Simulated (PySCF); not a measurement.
# CH7PSSi: core binding energies at several levels of theory

How much do the core binding energies of CH7PSSi (`CS[SiH2]P`) depend on the level of theory, and what does each level cost?

Programs: PySCF 2.14.0, with density-fitted response routines of our own. Each step states its level of theory. These are calculated values for one molecule in the gas phase, unless marked as measured. Atoms are numbered from 0 throughout.

**1. The starting structure**

11 atoms, charge 0, multiplicity 1; geometry from: GFN2-xTB. The atoms were then displaced at random by about 0.01 Å, so the start is not that level's minimum.

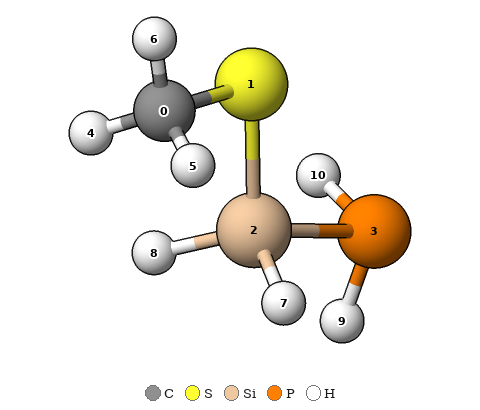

As it starts; carbon grey, sulfur yellow, silicon light orange, phosphorus orange, hydrogen white, atoms numbered.

**2. Geometry optimisation at PBE0-D3(BJ)/def2-SVP**

What the job is given:

```
{"job": {"xc": "PBE0", "basis": "def2-SVP", "d3": "d3bj", "grid": 1, "shake": 0.01, "kind": "geom"}, "charge": 0, "multiplicity": 1}
C     -2.234840    -0.129810     0.081440
S     -0.840470     0.789110     0.770040
Si     0.729760    -0.242420    -0.237600
P      2.719650     0.492080     0.596260
H     -2.272250     0.001860    -1.011960
H     -2.194020    -1.147730     0.345600
H     -3.136340     0.336200     0.510380
H      0.633420    -1.662720     0.061990
H      0.552140    -0.044230    -1.652040
H      3.421320    -0.120330    -0.389390
H      2.659750     1.702160    -0.050470
```

Started as:

```
$ OMP_NUM_THREADS=1 python probes_run.py task.json out
```

The driver reads the jobs from task.json and runs them one after another.

Log:

```text
step   0  E = -1070.58057040  max force = 0.037161
step   1  E = -1070.58793918  max force = 0.010209
step   2  E = -1070.58841963  max force = 0.001951
step   3  E = -1070.58845750  max force = 0.000291
step   4  E = -1070.58847508  max force = 0.000848
step   5  E = -1070.58849594  max force = 0.000857
step   6  E = -1070.58850328  max force = 0.000356
optimisation converged
```

Wall time 43 s (1 thread of Arm Neoverse N1, shared host); peak memory 0.42 GiB.

Step by step:

| step | energy from step 0 (eV) | largest force component (eV/Å) |
| --- | --- | --- |
| 0 | 0.0000 | 1.9109 |
| 1 | -0.2005 | 0.5250 |
| 2 | -0.2136 | 0.1003 |
| 3 | -0.2146 | 0.0150 |
| 4 | -0.2151 | 0.0436 |
| 5 | -0.2157 | 0.0441 |
| 6 | -0.2159 | 0.0183 |

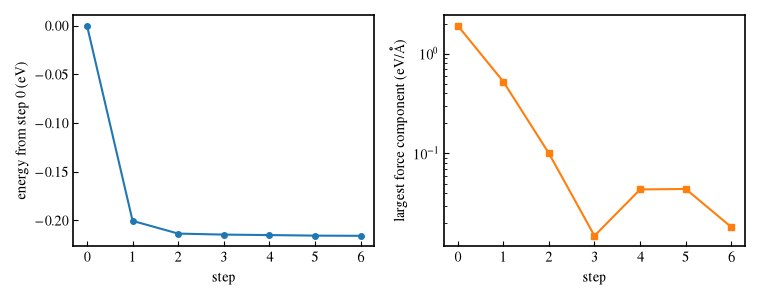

Energy and force, step by step.

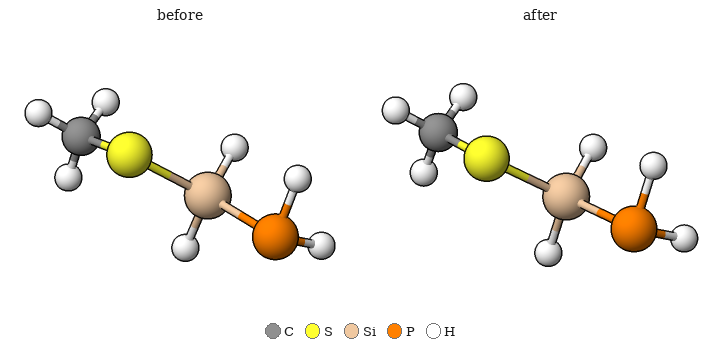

The geometry before (left) and after (right).

Distances of close pairs at the start and the end, largest changes first:

| bond | before (Å) | after (Å) | change (Å) |
| --- | --- | --- | --- |
| P3–H9 | 1.356 | 1.430 | +0.074 |
| Si2–H8 | 1.439 | 1.498 | +0.059 |
| P3–H10 | 1.373 | 1.429 | +0.056 |
| C0–H5 | 1.052 | 1.099 | +0.047 |
| Si2–H7 | 1.455 | 1.497 | +0.042 |
| Si2–P3 | 2.279 | 2.262 | -0.017 |
| C0–S1 | 1.806 | 1.822 | +0.016 |
| S1–Si2 | 2.132 | 2.140 | +0.008 |

The end geometry stands in the next job.

| at the end point | value |
| --- | --- |
| point group (found at 0.08 Å tolerance) | C1 |
| rotational constants (GHz, main isotopes) | 9.332, 1.468, 1.311 |
| dipole moment (D) | 2.02 |

**3. Core holes by ΔSCF: SCAN, X2C**

What the job is given:

```
{"job": {"kind": "xps"}, "charge": 0, "multiplicity": 1}
C     -2.335119     0.028894    -0.071717
S     -0.874531     0.811920     0.685970
Si     0.685274    -0.189043    -0.383373
P      2.606795     0.721952     0.387910
H     -2.369453     0.208052    -1.155846
H     -2.361176    -1.051019     0.130510
H     -3.215609     0.495894     0.389952
H      0.709131    -1.655517    -0.084586
H      0.483102    -0.029479    -1.858944
H      3.387209     0.107305    -0.641054
H      2.426164     1.932015    -0.350353
```

With the program's defaults for keys left out, this is: delta-SCF UKS SCAN, pcX-2 on the ionised atom, pcseg-1 elsewhere, spin-free X2C.

Log:

```text
ground state, core basis on atom 0 (C), 134 functions
  cycle   1  E = -1073.59421298  |g| = 3.18e-01
  cycle   2  E = -1073.57271622  |g| = 4.13e-01
  cycle   3  E = -1073.62530501  |g| = 5.46e-02
  cycle   4  E = -1073.62623841  |g| = 2.21e-02
  cycle   5  E = -1073.62641088  |g| = 5.49e-03
  cycle   6  E = -1073.62641933  |g| = 1.72e-03
  cycle   7  E = -1073.62642178  |g| = 6.55e-04
  cycle   8  E = -1073.62642090  |g| = 1.22e-04
  E(ground) = -1073.69553949 Eh
hole in C 1s of atom 0
  cycle   1  E = -1062.34099147  |g| = 1.50e+00
  cycle   2  E = -1060.07517088  |g| = 2.22e+00
  cycle   3  E = -1062.55181517  |g| = 7.04e-01
  cycle   4  E = -1062.87671175  |g| = 2.63e-01
  cycle   5  E = -1062.90976111  |g| = 1.07e-01
  cycle   6  E = -1062.91514092  |g| = 2.61e-02
  cycle   7  E = -1062.91562168  |g| = 8.31e-03
  cycle   8  E = -1062.91568064  |g| = 2.64e-03
  cycle   9  E = -1062.91568754  |g| = 1.32e-03
  cycle  10  E = -1062.91568969  |g| = 6.15e-04
  cycle  11  E = -1062.91569045  |g| = 2.93e-04
  E(ion) = -1062.98537162 Eh   <S^2> = 0.7737   hole on atom = 1.000   binding energy = 291.439 eV
ground state, core basis on atom 1 (S), 145 functions
  cycle   1  E = -1073.77408468  |g| = 4.05e-01
  cycle   2  E = -1073.77385187  |g| = 4.76e-02
  cycle   3  E = -1073.77299962  |g| = 7.16e-02
  cycle   4  E = -1073.77448618  |g| = 5.02e-03
  cycle   5  E = -1073.77448691  |g| = 2.27e-03
  cycle   6  E = -1073.77448758  |g| = 2.79e-04
  E(ground) = -1073.82969768 Eh
hole in S 1s of atom 1
  cycle   1  E = -981.54206779  |g| = 5.08e+00
  cycle   2  E = -980.08097368  |g| = 2.55e+00
  cycle   3  E = -969.63525476  |g| = 3.12e+00
  cycle   4  E = -982.72724972  |g| = 2.90e-01
  cycle   5  E = -982.74826751  |g| = 1.70e-01
  cycle   6  E = -982.76425363  |g| = 6.79e-02
  cycle   7  E = -982.76648129  |g| = 2.12e-02
  cycle   8  E = -982.76674193  |g| = 4.13e-03
  cycle   9  E = -982.76675237  |g| = 2.03e-03
  cycle  10  E = -982.76675366  |g| = 5.72e-04
  cycle  11  E = -982.76675375  |g| = 1.70e-04
  E(ion) = -982.81302803 Eh   <S^2> = 0.7515   hole on atom = 1.000   binding energy = 2476.690 eV
hole in S 2p of atom 1
  cycle   1  E = -1067.10203294  |g| = 1.53e+00
  cycle   2  E = -1065.33846110  |g| = 1.77e+00
  cycle   3  E = -1067.05454199  |g| = 8.12e-01
  cycle   4  E = -1067.53087941  |g| = 1.67e-01
  cycle   5  E = -1067.53858472  |g| = 1.49e-01
  cycle   6  E = -1067.55085478  |g| = 2.32e-02
  cycle   7  E = -1067.55112673  |g| = 1.05e-02
  cycle   8  E = -1067.55120945  |g| = 2.72e-03
  cycle   9  E = -1067.55121430  |g| = 1.23e-03
  cycle  10  E = -1067.55121532  |g| = 5.52e-04
  cycle  11  E = -1067.55121626  |g| = 2.42e-04
  E(ion) = -1067.61407858 Eh   <S^2> = 0.7534   hole on atom = 1.001   binding energy = 169.136 eV
  2p3/2 = 168.891 eV   2p1/2 = 170.139 eV
ground state, core basis on atom 2 (Si), 145 functions
  cycle   1  E = -1073.72019927  |g| = 2.87e-01
  cycle   2  E = -1073.72008101  |g| = 4.43e-02
  cycle   3  E = -1073.71965711  |g| = 5.26e-02
  cycle   4  E = -1073.72044499  |g| = 9.66e-03
  cycle   5  E = -1073.72046691  |g| = 1.32e-03
  cycle   6  E = -1073.72046945  |g| = 1.71e-04
  E(ground) = -1073.74836321 Eh
hole in Si 1s of atom 2
  cycle   1  E = -1004.76883318  |g| = 4.35e+00
  cycle   2  E = -1004.25342462  |g| = 2.39e+00
  cycle   3  E = -1004.78942544  |g| = 1.16e+00
  cycle   4  E = -1005.71007466  |g| = 4.33e-01
  cycle   5  E = -1005.83821426  |g| = 9.61e-02
  cycle   6  E = -1005.84205157  |g| = 5.33e-02
  cycle   7  E = -1005.84404990  |g| = 1.34e-02
  cycle   8  E = -1005.84416903  |g| = 4.30e-03
  cycle   9  E = -1005.84417751  |g| = 1.77e-03
  cycle  10  E = -1005.84418030  |g| = 4.99e-04
  E(ion) = -1005.88087819 Eh   <S^2> = 0.7527   hole on atom = 1.000   binding energy = 1846.768 eV
hole in Si 2p of atom 2
  cycle   1  E = -1069.42843452  |g| = 1.24e+00
  cycle   2  E = -1068.83218822  |g| = 1.42e+00
  cycle   3  E = -1069.61433993  |g| = 4.52e-01
  cycle   4  E = -1069.75533612  |g| = 1.40e-01
  cycle   5  E = -1069.76743739  |g| = 4.75e-02
  cycle   6  E = -1069.76896790  |g| = 1.26e-02
  cycle   7  E = -1069.76906961  |g| = 4.35e-03
  cycle   8  E = -1069.76908060  |g| = 1.59e-03
  cycle   9  E = -1069.76908155  |g| = 4.52e-04
  E(ion) = -1069.80900816 Eh   <S^2> = 0.7531   hole on atom = 1.003   binding energy = 107.195 eV
  2p3/2 = 106.963 eV   2p1/2 = 107.586 eV
ground state, core basis on atom 3 (P), 145 functions
  cycle   1  E = -1073.73918669  |g| = 3.40e-01
  cycle   2  E = -1073.73899100  |g| = 4.23e-02
  cycle   3  E = -1073.73843838  |g| = 5.95e-02
  cycle   4  E = -1073.73964252  |g| = 4.23e-03
  cycle   5  E = -1073.73964273  |g| = 2.35e-03
  cycle   6  E = -1073.73964309  |g| = 2.45e-04
  E(ground) = -1073.77879691 Eh
hole in P 1s of atom 3
  cycle   1  E = -993.57676275  |g| = 4.72e+00
  cycle   2  E = -991.69754785  |g| = 2.64e+00
  cycle   3  E = -984.72089745  |g| = 2.66e+00
  cycle   4  E = -994.66254115  |g| = 3.50e-01
  cycle   5  E = -994.65869117  |g| = 3.61e-01
  cycle   6  E = -994.72762737  |g| = 5.64e-02
  cycle   7  E = -994.72903143  |g| = 2.78e-02
  cycle   8  E = -994.72950725  |g| = 4.41e-03
  cycle   9  E = -994.72951778  |g| = 1.49e-03
  cycle  10  E = -994.72952130  |g| = 5.34e-04
  cycle  11  E = -994.72951916  |g| = 2.77e-04
  E(ion) = -994.76921723 Eh   <S^2> = 0.7520   hole on atom = 1.000   binding energy = 2149.960 eV
hole in P 2p of atom 3
  cycle   1  E = -1068.31459065  |g| = 1.38e+00
  cycle   2  E = -1066.58241958  |g| = 1.68e+00
  cycle   3  E = -1068.27282434  |g| = 7.27e-01
  cycle   4  E = -1068.69510211  |g| = 1.21e-01
  cycle   5  E = -1068.70412249  |g| = 6.78e-02
  cycle   6  E = -1068.70671886  |g| = 2.24e-02
  cycle   7  E = -1068.70703746  |g| = 8.34e-03
  cycle   8  E = -1068.70707509  |g| = 3.28e-03
  cycle   9  E = -1068.70708223  |g| = 1.11e-03
  cycle  10  E = -1068.70708190  |g| = 4.96e-04
  E(ion) = -1068.75708129 Eh   <S^2> = 0.7538   hole on atom = 1.002   binding energy = 136.648 eV
  2p3/2 = 136.414 eV   2p1/2 = 137.305 eV
```

Run time: 53 s. Hardware: 1 thread of Arm Neoverse N1, shared host; peak memory 0.5 GiB.

Binding energies by hole, beside the orbital energy of the ground state; the difference holds orbital relaxation and, for a density functional, its self-interaction error:

| hole | stands for | environment | ΔSCF (eV; 2p as the shell's mean) | −ε (eV) | ⟨S²⟩ |
| --- | --- | --- | --- | --- | --- |
| C1s on C0 | C0 | methyl carbon bonded to S | 291.44 | 274.7 | 0.774 |
| S1s on S1 | S1 | sulfur bonded to C, Si | 2476.69 | 2414.8 | 0.751 |
| S2p on S1 | S1 | sulfur bonded to C, Si | 169.31 | 157.9 | 0.753 |
| Si1s on Si2 | Si2 | silicon bonded to P, S, 2 H | 1846.77 | 1794.1 | 0.753 |
| Si2p on Si2 | Si2 | silicon bonded to P, S, 2 H | 107.17 | 96.8 | 0.753 |
| P1s on P3 | P3 | phosphorus bonded to Si, 2 H | 2149.96 | 2092.8 | 0.752 |
| P2p on P3 | P3 | phosphorus bonded to Si, 2 H | 136.71 | 125.8 | 0.754 |

With the spin-orbit splitting: S1 2p3/2 168.89, 2p1/2 170.14 eV; Si2 2p3/2 106.96, 2p1/2 107.59 eV; P3 2p3/2 136.41, 2p1/2 137.31 eV. The table gives each 2p level as the mean over the whole 2p shell (two parts 2p3/2, one part 2p1/2), which differs a little from the single hole in the log.

**4. X-ray photoelectron lines: B3LYP, X2C**

The job, as its differences from that of step 3:

```diff
@@ -1,2 +1,2 @@
-{"job": {"kind": "xps"}, "charge": 0, "multiplicity": 1}
+{"job": {"kind": "xps", "xc": "B3LYP"}, "charge": 0, "multiplicity": 1}
 C     -2.335119     0.028894    -0.071717
```

With the program's defaults for keys left out, this is: delta-SCF UKS B3LYP, pcX-2 on the ionised atom, pcseg-1 elsewhere, spin-free X2C.

Log:

```text
ground state, core basis on atom 0 (C), 134 functions
  cycle   1  E = -1073.66384153  |g| = 2.60e-01
  cycle   2  E = -1073.65780668  |g| = 2.97e-01
  cycle   3  E = -1073.68583050  |g| = 3.45e-02
  cycle   4  E = -1073.68617438  |g| = 1.30e-02
  cycle   5  E = -1073.68622774  |g| = 4.28e-03
  cycle   6  E = -1073.68623393  |g| = 9.70e-04
  cycle   7  E = -1073.68623394  |g| = 2.34e-04
  E(ground) = -1073.68576204 Eh
hole in C 1s of atom 0
  cycle   1  E = -1062.40813328  |g| = 1.51e+00
  cycle   2  E = -1060.55186687  |g| = 2.18e+00
  cycle   3  E = -1062.75616144  |g| = 5.46e-01
  cycle   4  E = -1062.95006104  |g| = 2.00e-01
  cycle   5  E = -1062.97291439  |g| = 6.22e-02
  cycle   6  E = -1062.97481205  |g| = 1.13e-02
  cycle   7  E = -1062.97490220  |g| = 3.62e-03
  cycle   8  E = -1062.97491318  |g| = 1.07e-03
  cycle   9  E = -1062.97491560  |g| = 5.31e-04
  cycle  10  E = -1062.97491534  |g| = 1.88e-04
  E(ion) = -1062.97442543 Eh   <S^2> = 0.7624   hole on atom = 1.000   binding energy = 291.470 eV
ground state, core basis on atom 1 (S), 145 functions
  cycle   1  E = -1073.82161851  |g| = 2.23e-01
  cycle   2  E = -1073.82172556  |g| = 3.80e-02
  cycle   3  E = -1073.82174676  |g| = 2.41e-02
  cycle   4  E = -1073.82184986  |g| = 5.21e-03
  cycle   5  E = -1073.82185580  |g| = 1.01e-03
  cycle   6  E = -1073.82185701  |g| = 1.27e-04
  E(ground) = -1073.82142724 Eh
hole in S 1s of atom 1
  cycle   1  E = -981.67153137  |g| = 5.14e+00
  cycle   2  E = -980.33244244  |g| = 2.53e+00
  cycle   3  E = -972.33775225  |g| = 2.97e+00
  cycle   4  E = -982.86375942  |g| = 2.03e-01
  cycle   5  E = -982.87788950  |g| = 8.31e-02
  cycle   6  E = -982.88383939  |g| = 2.73e-02
  cycle   7  E = -982.88423643  |g| = 1.31e-02
  cycle   8  E = -982.88434236  |g| = 3.04e-03
  cycle   9  E = -982.88434844  |g| = 1.01e-03
  cycle  10  E = -982.88434900  |g| = 2.70e-04
  E(ion) = -982.88389494 Eh   <S^2> = 0.7515   hole on atom = 1.000   binding energy = 2474.536 eV
hole in S 2p of atom 1
  cycle   1  E = -1067.17784109  |g| = 1.53e+00
  cycle   2  E = -1067.00134837  |g| = 1.32e+00
  cycle   3  E = -1067.57794476  |g| = 2.35e-01
  cycle   4  E = -1067.61248604  |g| = 7.68e-02
  cycle   5  E = -1067.61608077  |g| = 1.78e-02
  cycle   6  E = -1067.61629412  |g| = 3.64e-03
  cycle   7  E = -1067.61630316  |g| = 1.14e-03
  cycle   8  E = -1067.61630517  |g| = 3.31e-04
  E(ion) = -1067.61584352 Eh   <S^2> = 0.7518   hole on atom = 1.001   binding energy = 168.863 eV
  2p3/2 = 168.566 eV   2p1/2 = 169.796 eV
ground state, core basis on atom 2 (Si), 145 functions
  cycle   1  E = -1073.75206534  |g| = 1.64e-01
  cycle   2  E = -1073.75210948  |g| = 3.61e-02
  cycle   3  E = -1073.75210946  |g| = 2.60e-02
  cycle   4  E = -1073.75225562  |g| = 6.33e-03
  cycle   5  E = -1073.75226902  |g| = 6.17e-04
  cycle   6  E = -1073.75226639  |g| = 1.12e-04
  E(ground) = -1073.75201545 Eh
hole in Si 1s of atom 2
  cycle   1  E = -1004.83906155  |g| = 4.39e+00
  cycle   2  E = -1004.70289450  |g| = 2.24e+00
  cycle   3  E = -1005.28831673  |g| = 9.57e-01
  cycle   4  E = -1005.84364469  |g| = 3.66e-01
  cycle   5  E = -1005.93440643  |g| = 6.29e-02
  cycle   6  E = -1005.93618058  |g| = 3.03e-02
  cycle   7  E = -1005.93683054  |g| = 4.34e-03
  cycle   8  E = -1005.93684430  |g| = 8.95e-04
  cycle   9  E = -1005.93684489  |g| = 3.26e-04
  E(ion) = -1005.93659566 Eh   <S^2> = 0.7521   hole on atom = 1.000   binding energy = 1845.352 eV
hole in Si 2p of atom 2
  cycle   1  E = -1069.46867598  |g| = 1.23e+00
  cycle   2  E = -1069.14958775  |g| = 1.26e+00
  cycle   3  E = -1069.73640111  |g| = 3.29e-01
  cycle   4  E = -1069.80966040  |g| = 9.60e-02
  cycle   5  E = -1069.81541940  |g| = 2.78e-02
  cycle   6  E = -1069.81595359  |g| = 4.09e-03
  cycle   7  E = -1069.81596612  |g| = 9.57e-04
  cycle   8  E = -1069.81596787  |g| = 4.38e-04
  E(ion) = -1069.81571120 Eh   <S^2> = 0.7535   hole on atom = 1.002   binding energy = 107.112 eV
  2p3/2 = 106.875 eV   2p1/2 = 107.495 eV
ground state, core basis on atom 3 (P), 145 functions
  cycle   1  E = -1073.78035230  |g| = 1.92e-01
  cycle   2  E = -1073.78046413  |g| = 3.27e-02
  cycle   3  E = -1073.78049682  |g| = 1.84e-02
  cycle   4  E = -1073.78056421  |g| = 4.88e-03
  cycle   5  E = -1073.78057063  |g| = 6.76e-04
  cycle   6  E = -1073.78057219  |g| = 1.20e-04
  E(ground) = -1073.78009459 Eh
hole in P 1s of atom 3
  cycle   1  E = -993.68920987  |g| = 4.76e+00
  cycle   2  E = -992.41359103  |g| = 2.45e+00
  cycle   3  E = -988.07019265  |g| = 2.56e+00
  cycle   4  E = -994.78064866  |g| = 3.16e-01
  cycle   5  E = -994.80035023  |g| = 2.55e-01
  cycle   6  E = -994.83452737  |g| = 3.51e-02
  cycle   7  E = -994.83513478  |g| = 1.88e-02
  cycle   8  E = -994.83535456  |g| = 2.37e-03
  cycle   9  E = -994.83535852  |g| = 4.37e-04
  E(ion) = -994.83482157 Eh   <S^2> = 0.7518   hole on atom = 1.000   binding energy = 2148.210 eV
hole in P 2p of atom 3
  cycle   1  E = -1068.38103097  |g| = 1.37e+00
  cycle   2  E = -1066.88623914  |g| = 1.58e+00
  cycle   3  E = -1068.43515566  |g| = 6.37e-01
  cycle   4  E = -1068.75310996  |g| = 1.09e-01
  cycle   5  E = -1068.76390288  |g| = 4.98e-02
  cycle   6  E = -1068.76535541  |g| = 1.18e-02
  cycle   7  E = -1068.76544154  |g| = 2.62e-03
  cycle   8  E = -1068.76544653  |g| = 9.60e-04
  cycle   9  E = -1068.76544678  |g| = 3.34e-04
  E(ion) = -1068.76490045 Eh   <S^2> = 0.7524   hole on atom = 1.002   binding energy = 136.470 eV
  2p3/2 = 136.236 eV   2p1/2 = 137.120 eV
```

It took 72 s on 1 thread of Arm Neoverse N1, shared host; peak memory 0.59 GiB.

Binding energies by hole, beside the orbital energy of the ground state; the difference holds orbital relaxation and, for a density functional, its self-interaction error:

| hole | stands for | environment | ΔSCF (eV; 2p as the shell's mean) | −ε (eV) | ⟨S²⟩ |
| --- | --- | --- | --- | --- | --- |
| C1s on C0 | C0 | methyl carbon bonded to S | 291.47 | 278.0 | 0.762 |
| S1s on S1 | S1 | sulfur bonded to C, Si | 2474.54 | 2424.9 | 0.752 |
| S2p on S1 | S1 | sulfur bonded to C, Si | 168.98 | 160.1 | 0.752 |
| Si1s on Si2 | Si2 | silicon bonded to P, S, 2 H | 1845.35 | 1803.6 | 0.752 |
| Si2p on Si2 | Si2 | silicon bonded to P, S, 2 H | 107.08 | 99.4 | 0.753 |
| P1s on P3 | P3 | phosphorus bonded to Si, 2 H | 2148.21 | 2102.3 | 0.752 |
| P2p on P3 | P3 | phosphorus bonded to Si, 2 H | 136.53 | 128.1 | 0.752 |

With the spin-orbit splitting: S1 2p3/2 168.57, 2p1/2 169.80 eV; Si2 2p3/2 106.88, 2p1/2 107.49 eV; P3 2p3/2 136.24, 2p1/2 137.12 eV. The table gives each 2p level as the mean over the whole 2p shell (two parts 2p3/2, one part 2p1/2), which differs a little from the single hole in the log.

[end of part 1 of 4]
